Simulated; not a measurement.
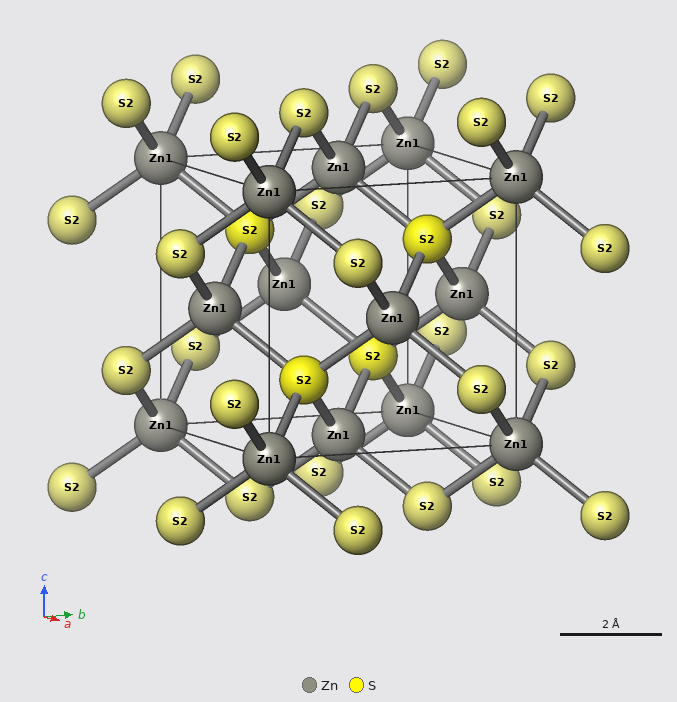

Fig. 1: The structure (ball-and-stick view of the cell 4 times as large as that of the calculation, set on its symmetry axes, seen slightly off an axis; neighbours outside the cell are drawn fainter; atoms are numbered from 1 in the order of the input).

**Run report: ZnS, single-point calculation**

ZnS (F-43m, 2 atoms in the cell), computed with DFT, HSE06, plane waves, PAW, no spin polarisation (unnamed code).

The structure was built on a prototype by a generator. The geometry comes from this level: r2SCAN. Figures and captions count atoms from 1; the log counts them from 0 in places.

Input file
```yaml
crystal:
  lattice:
    - [0.0, 2.6940858343, 2.6940858343]
    - [2.6940858343, 0.0, 2.6940858343]
    - [2.6940858343, 2.6940858343, 0.0]
  atoms:
    - { symbol: Zn, position: [0.0, 0.0, 0.0] }
    - { symbol: S, position: [0.25, 0.25, 0.25] }
kpoints:
  mp_grid: { grid: [4, 4, 4] }
  band_path:
    path:
      - [0.0, 0.0, 0.0]
      - [-0.5, -0.5, 0.0]
      - [-0.375, -0.375, 0.25]
      - [-0.375, 0.0, 0.375]
      - [0.0, 0.0, 0.5]
      - [-0.5, -0.25, 0.25]
    npoints: 1
hamiltonian:
  xc: hse06
scf:
  occupations: { method: fixed }
  n_extra_bands: 4
output:
  forces: true
  stress: true
  eigenvalues: true
```

Machine: 4 threads of Arm Neoverse V1, 24 GiB of memory available, shared host.

Run as:
```bash
dft run input.yaml --threads 4 --pin off --max-ram 5529MiB --backend cpu --events-out ev --progress --plain --runs-dir out
```

Log
```
Warning: output.stress: scf.convergence.dr2_threshold = 1e-7 eV (the SCF's general default) is looser than the 2e-10 eV advised for a printed stress (1e-10 eV for each atom of the cell: 2). What an SCF threshold leaves in a stress goes as its square root, and in the free energy as the threshold itself, and one threshold admits the most on a small cell: of the crystals measured, under no hybrid functional and no lock of the moments, on runs that ended without the residual-converged pass, on stresses that held no estimate of that error, the worst erred by over 100 MPa in a component at 1e-7 eV an atom and by under 5 at 1e-10. Set scf.convergence.dr2_threshold to 2e-10 eV or tighter. The threshold is an SCF's pass mark: one that does not reach it within its budget of iterations ends unconverged, or closes short of it on a stop that the run arms, and scf.convergence.dr2_threshold's page says what that costs each kind of run
Warning: output.stress: scf.exx.energy_threshold = 1e-6 eV is looser than the 2e-8 eV advised for a stress under a hybrid functional (1e-8 eV for each atom of the cell: 2). Every SCF of the exchange loop can meet its threshold on dr2 while the loop round them stops early: no threshold on dr2 bounds what that leaves in the stress. Set scf.exx.energy_threshold to 2e-8 eV or tighter. The threshold is the loop's pass mark: a loop that does not reach it within its budget of cycles ends unconverged, and scf.exx.energy_threshold's page has the law
scf.n_extra_bands = 4 over 9 filled bands (N_el = 18.0): the run solves 13 bands
Engine: dft, aarch64-unknown-linux-gnu
Pseudopotentials: kind: paw
Pseudopotential: Zn, paw, valence charge 12, recommended cutoff 420 eV (normal), Zn.paw
Pseudopotential: S, paw, valence charge 6, recommended cutoff 420 eV (normal), S.paw
Functional definition: HSE06
  parameter a = 0.25
  parameter omega = 0.11/bohr
  exchange = pbe_x - a*pbe_x_sr(omega) + a*exact_x_sr(omega)
  correlation = pbe_c
davidson cushion auto → on  (no smearing: the cushion is to keep the highest requested band from converging to the state above it; pin scf.eigensolver.cushion to override)
Crystal: 2 atoms, lattice volume = 39.108 Å³
Basis set: ecut = 420 eV, 749 PW (Γ), exchange–correlation on 54×54×54 points (8 copies of the dense FFT grid, shifted against one another)
Bands: 13, of which v1, the nominal top of the filled ones, is band 9 counted from 1 (8 counted from 0)
Symmetry: 24 space group operations
Space group: F-43m (ITA 216), of the structure as read, at distance tolerance 3.4e-5 Å
k-points: 8 of 64 (time reversal used)
Non-local potential: Zn, projectors of the file, l = 0: 2, l = 1: 2, l = 2: 3, l = 3: 1
Non-local potential: S, projectors of the file, l = 0: 2, l = 1: 2, l = 2: 2
PAW form: soft (Blöchl's): semilocal exchange-correlation on the pseudo side does not see the compensation charge
PAW frozen core: Zn, regenerated for the run's functional, and the local potential with it (the file was generated under x = pbe(κ = 0.804, μ = 0.2195149727645171), c = pbe(β = 0.06672455060314922))
PAW frozen core: S, regenerated for the run's functional, and the local potential with it (the file was generated under x = pbe(κ = 0.804, μ = 0.2195149727645171), c = pbe(β = 0.06672455060314922))
PAW one-centre angular grid: Zn, 590 points (default); XC on 64 Gauss nodes
PAW one-centre angular grid: S, 110 points (default); XC on 64 Gauss nodes
Initial density: superposition of atomic densities (neutral atoms: chi_scale 0, normalization atom), corrected by the library's trained network
Initial wavefunctions: pseudopotential atomic-orbital guess
Functional: x = pbe(κ = 0.804, μ = 0.2195149727645171), c = pbe(β = 0.06672455060314922), warm-up for x = pbe(κ = 0.804, μ = 0.2195149727645171) + 0.25 (exact − pbe) at short range (hse, ω = 0.20786987370883472 Å⁻¹), c = pbe(β = 0.06672455060314922); HSE06 as pw.x's `hse` composes it (authors' and Libxc's form: `xc: wpbeh`)
SCF iter   1: F=—  HF=-4222.678576 eV  |F-HF|=—  |Δ(HF+E_count)|=         —  Δρ=1.65e-3  dr2=5.75e-4  ethr=1.77e-3  ⟨swp⟩=8.6  Hψ=579  notcnv=0
preconditioner: auto → none  [insulator: Δε(μ)=2.147 eV  Ē_g=12.243 eV  n_scr=14 (ndim 8)  ℏωp=25.2 eV  f_vac=0.025]
SCF iter   2: F=-4222.678328 eV  HF=-4222.678729 eV  |F-HF|=4.01e-4  |Δ(HF+E_count)|=   1.53e-4  Δρ=1.14e-3  dr2=3.01e-4  ethr=3.20e-6  ⟨swp⟩=4.1  Hψ=417  notcnv=0
SCF 1 stopped early in 2 iterations: F = -4222.678328 eV  dr2 = 3.01e-4
  greatest PAW one-centre occupation: 0.983 electrons in one spin orbital (limit 2), on the Zn atom at site 0 (counted from 0), in its partial waves of l = 2
Initial density: handed on by an earlier stage of this run
Initial wavefunctions: those handed on with the density
Functional: x = pbe(κ = 0.804, μ = 0.2195149727645171) + 0.25 (exact − pbe) at short range (hse, ω = 0.20786987370883472 Å⁻¹), c = pbe(β = 0.06672455060314922); HSE06 as pw.x's `hse` composes it (authors' and Libxc's form: `xc: wpbeh`)
Exchange kernel: α = 0.2500, screened, ω = 0.2079 Å⁻¹, Wigner–Seitz truncation, v(0) = 1019.0937 eV·Å³, q-mesh 4×4×4, nearest image of the exchange supercell L = 15.24 Å, pair-density grid 15×15×15, without the augmentation charges, whose exchange is taken in its separable form by FFT convolution over the k-point mesh (sized by the pseudopotential files, 24×24×24 at the most), smooth part of the exact exchange by density-matrix convolution
Frozen-core exchange: fock
SCF iter   1: F=—  HF=-4223.382801 eV  |F-HF|=—  |Δ(HF+E_count)|=         —  Δρ=2.10e-2  dr2=8.97e-2  ethr=1.67e-5  ⟨swp⟩=5.8  Hψ=513  notcnv=0
preconditioner: auto → none  [insulator: Δε(μ)=3.373 eV  Ē_g=14.851 eV  n_scr=14 (ndim 8)  ℏωp=25.2 eV  f_vac=0.027]
SCF iter   2: F=—  HF=-4223.358943 eV  |F-HF|=—  |Δ(HF+E_count)|=   2.39e-2  Δρ=3.15e-3  dr2=5.76e-3  ethr=1.67e-5  ⟨swp⟩=4.0  Hψ=437  notcnv=0
SCF iter   3: F=—  HF=-4223.362316 eV  |F-HF|=—  |Δ(HF+E_count)|=   3.37e-3  Δρ=4.69e-3  dr2=4.20e-3  ethr=1.67e-5  ⟨swp⟩=4.0  Hψ=375  notcnv=0
SCF iter   4: F=—  HF=-4223.361884 eV  |F-HF|=—  |Δ(HF+E_count)|=   4.33e-4  Δρ=2.05e-3  dr2=7.52e-4  ethr=1.67e-5  ⟨swp⟩=2.0  Hψ=240  notcnv=0
SCF iter   5: F=—  HF=-4223.362813 eV  |F-HF|=—  |Δ(HF+E_count)|=   9.30e-4  Δρ=6.88e-4  dr2=9.68e-5  ethr=3.76e-6  ⟨swp⟩=2.0  Hψ=240  notcnv=0
iter 6 solved again at ethr=5.28e-9 eV; its pass at ethr=4.95e-7 eV (dr2=9.50e-7 eV) is discarded
SCF iter   6: F=-4223.362747 eV  HF=-4223.362748 eV  |F-HF|=3.83e-7  |Δ(HF+E_count)|=   6.60e-5  Δρ=4.65e-5  dr2=1.26e-6  ethr=5.28e-9  ⟨swp⟩=3.1  Hψ=606  notcnv=0
SCF 2 stopped early in 6 iterations: F = -4223.362747 eV  dr2 = 1.26e-6
  greatest PAW one-centre occupation: 0.986 electrons in one spin orbital (limit 2), on the Zn atom at site 0 (counted from 0), in its partial waves of l = 2
hybrid outer 1: dexx = +1.029e-2 eV, tail = 4.08e-5 eV
Exchange kernel: α = 0.2500, screened, ω = 0.2079 Å⁻¹, Wigner–Seitz truncation, v(0) = 1019.0937 eV·Å³, q-mesh 4×4×4, nearest image of the exchange supercell L = 15.24 Å, pair-density grid 15×15×15, without the augmentation charges, whose exchange is taken in its separable form by FFT convolution over the k-point mesh (sized by the pseudopotential files, 24×24×24 at the most), smooth part of the exact exchange by density-matrix convolution
Frozen-core exchange: fock
SCF iter   1: F=—  HF=-4223.362175 eV  |F-HF|=—  |Δ(HF+E_count)|=         —  Δρ=1.15e-4  dr2=3.65e-6  ethr=1.13e-6  ⟨swp⟩=2.1  Hψ=241  notcnv=0
preconditioner: auto → none  [insulator: Δε(μ)=3.394 eV  Ē_g=14.585 eV  n_scr=14 (ndim 8)  ℏωp=25.2 eV  f_vac=0.031]
SCF iter   2: F=—  HF=-4223.362175 eV  |F-HF|=—  |Δ(HF+E_count)|=   7.16e-7  Δρ=2.14e-5  dr2=1.56e-7  ethr=1.81e-8  ⟨swp⟩=3.9  Hψ=351  notcnv=0
SCF iter   3: F=—  HF=-4223.362175 eV  |F-HF|=—  |Δ(HF+E_count)|=   8.45e-7  Δρ=2.07e-5  dr2=9.51e-8  ethr=3.01e-10  ⟨swp⟩=4.0  Hψ=410  notcnv=0
SCF iter   4: F=-4223.362175 eV  HF=-4223.362175 eV  |F-HF|=9.72e-10  |Δ(HF+E_count)|=   2.92e-8  Δρ=2.55e-6  dr2=4.82e-9  ethr=3.01e-10  ⟨swp⟩=3.0  Hψ=283  notcnv=0
SCF 3 converged in 4 iterations: F = -4223.362175 eV  dr2 = 4.82e-9
  Residual-converged pass: ⟨swp⟩=3.0  Hψ=249  notcnv=0  max |occ|·‖R‖ = 2.4e-6 eV (tolerance 2.4e-6 eV)  dr2=4.74e-9  dr2_onsite=2.46e-10  max |Δocc| = 0.0e0
```

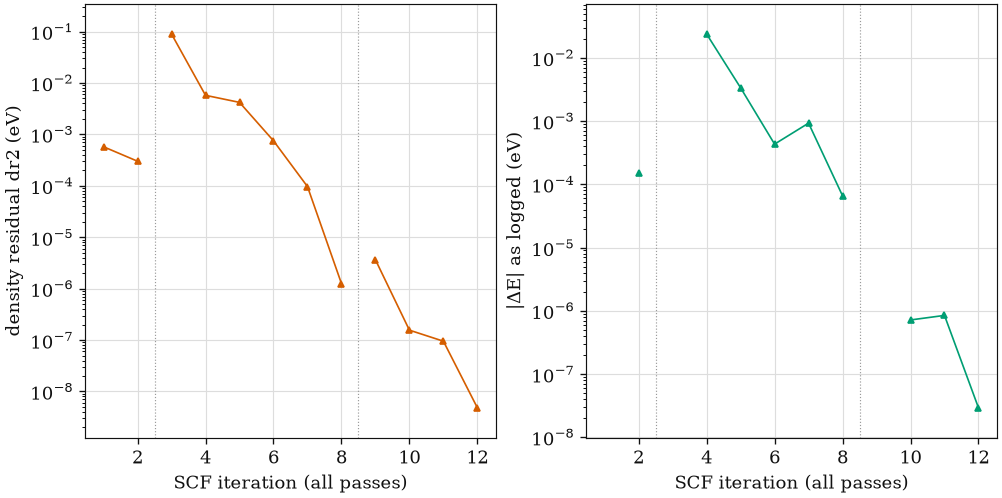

Fig. 2: Convergence of the self-consistent field: density residual dr2 and size of the energy change against the SCF iteration. The run starts with a semilocal functional; after that each stretch between dotted lines is one SCF of the hybrid functional between two exact rebuilds of the exchange operator by the outer loop. Early passes are stopped at a loose threshold. The passes take 2, 6 and 4 iterations.

```
hybrid outer 2: dexx = +8.378e-7 eV, tail = 2.27e-8 eV, Δε = 4.25e-3 eV (about 1.26e-4 eV left of the loop's levels)
NSCF: frozen V_eff on 6 k-points
hybrid SCF converged: 2 outer / 10 inner (+2 warm-up), last move |dexx| = 8.38e-7 eV, tail = 2.27e-8 eV
Stability not checked: this state was not tested for a lower state beside it, because the functional holds exact exchange (a hybrid, or Hartree-Fock), whose exchange loop this test does not read (fock_operator; see scf.lower_state_search)
Free energy (F): -4223.362175 eV
Frozen-core exchange: fock
Harris-Foulkes:  -4223.362175 eV  (|F-HF|=9.72e-10)
Internal energy: -4223.362175 eV  (E = F + TS)
E sigma→0 (E₀):  -4223.362175 eV
Fermi energy:    5.175295 eV
--- Per-component energies (eV) ---
  E_band       = -25.394017
  E_kinetic    = 238.265395
  E_local      = -2045.631450  (includes V_loc(G=0)·N_el)
  E_nonlocal   = 647.271566
  E_hartree    = 860.603133
  E_xc         = -186.798313
  E_vxc        = -111.941553  (∫ρ·V_xc dr)
  E_exx        = -53.259213  (= α·E_x^exact, valence–valence)
  E_paw        = -2427.299008  (= ΣΔE_a)
  E_vpaw       = -368.045947  (= ΣTr[D̂ρ^β])
  E_aug_tail   = -0.000374  (compensation charges beyond the density's cutoff)
  E_ewald      = -1257.061230
  E_core_change = 0.547318  (= ΣΔE_core)
  E_smearing   = -0.000000  (= −TS)
  E_closure    = 0.000001  (closes the sum)
  Σ components = -4223.362175   (vs F -4223.362175, Δ=0.00e0)
--- Forces (eV/Å), atoms counted from 1 ---
  atom   1  Zn     0.00000000    -0.00000000     0.00000000
  atom   2  S     -0.00000000     0.00000000     0.00000000
  max |Σ_I F_I| component: 5.55e-17 eV/Å
--- Stress (GPa, compression-positive) ---
        1.908740      -0.000000      -0.000000
       -0.000000       1.908740       0.000000
       -0.000000       0.000000       1.908740
  P = ⅓ Tr σ = 1.9087 GPa (19.087 kbar)
--- Band table (eV; the first three rows and the last of 8) ---
  k-point 0: bands = ["-9.1876", "-2.7652", "-2.7652", "-2.7652", "-2.3157", "-2.3157", "5.1753", "5.1753", "5.1753", "8.5699", "12.8581", "12.8581", "12.8581"]
  k-point 1: bands = ["-8.7272", "-2.7021", "-2.7021", "-2.6454", "-2.3150", "-2.3150", "2.1044", "4.6774", "4.6774", "9.9582", "13.4431", "13.5111", "13.5111"]
  k-point 2: bands = ["-8.1822", "-2.6567", "-2.6567", "-2.2912", "-2.2912", "-2.0757", "-0.4694", "4.2522", "4.2522", "9.7600", "13.3494", "13.3494", "15.4202"]
  k-point 7: bands = ["-7.8447", "-2.5944", "-2.5246", "-2.3610", "-2.3318", "-1.8633", "0.3158", "2.1708", "2.2843", "11.9551", "12.7687", "14.4226", "14.5782"]
```

File bands.tsv
```
# k_distance	band_0	band_1	band_2	band_3	band_4	band_5	band_6	band_7	band_8	band_9	band_10	band_11	band_12
# fermi_ev = 5.175295
# lock_threshold_ev = 1e-6
# [0, 0, 0] at k_distance = 0.000000
# [-0.5, -0.5, 0] at k_distance = 1.166107
# [-0.375, -0.375, 0.25] at k_distance = 1.578388
# [-0.375, 0, 0.375] at k_distance = 2.292480
# [0, 0, 0.5] at k_distance = 3.006572
# [-0.5, -0.25, 0.25] at k_distance = 3.831134
# levels_relative_to = fermi_ev
# free_energy_ev = -4223.362175
# largest_residual_norms_ev = 3.397e-4 2.020e-3 2.092e-3 2.094e-3 2.495e-3 1.426e-3 5.111e-4 5.228e-4 7.004e-4 8.836e-4 1.156e-3 1.218e-3 1.872e-3
0.000000	-14.362879	-7.940519	-7.940519	-7.940519	-7.491034	-7.491034	0.000000	0.000000	0.000000	3.394555	7.682851	7.682851	7.682851
1.166107	-13.024572	-7.825165	-7.631030	-7.631030	-7.423592	-7.209021	-5.025535	-2.373228	-2.373228	4.366041	5.272973	12.619746	13.759450
1.578388	-13.050752	-7.798127	-7.681688	-7.586699	-7.460357	-7.087734	-4.926663	-3.375104	-1.931890	5.222884	7.310437	10.767180	11.271158
2.292480	-13.050752	-7.798127	-7.681688	-7.586699	-7.460357	-7.087734	-4.926663	-3.375104	-1.931890	5.222884	7.310437	10.767180	11.271158
3.006572	-13.357534	-7.831947	-7.831947	-7.466496	-7.466496	-7.250976	-5.644646	-0.923086	-0.923086	4.584729	8.174068	8.174068	10.244945
3.831134	-13.019956	-7.769667	-7.699928	-7.536275	-7.507115	-7.038627	-4.859501	-3.004461	-2.891019	6.779850	7.593445	9.247280	9.402874
```

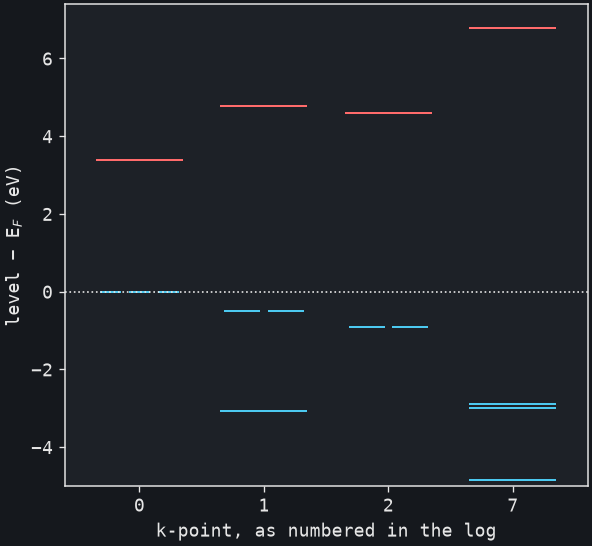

Fig. 3: Kohn–Sham levels near the Fermi level (dotted) at the few k-points that the log prints; levels within 0.02 eV of each other stand side by side. Among these points the highest filled and lowest empty levels are 3.39 eV apart, which is the gap on the mesh.

Results in brief

```csv
quantity,value
outcome,converged
space group (tolerance 0.01 Å),F-43m (216)
electrons treated,18
free energy,−4223.3622 eV
Fermi energy,5.175 eV
gap on the k-point mesh,3.39 eV
pressure,1.91 GPa
largest force (length of the vector),under 0.001 eV/Å
wall time,7.7 s (CPU time 26 s)
peak memory,0.55 GiB
```

Remarks

The program warns: the exchange loop's threshold is looser than advised for the stress; the SCF threshold is looser than advised for the printed stress.
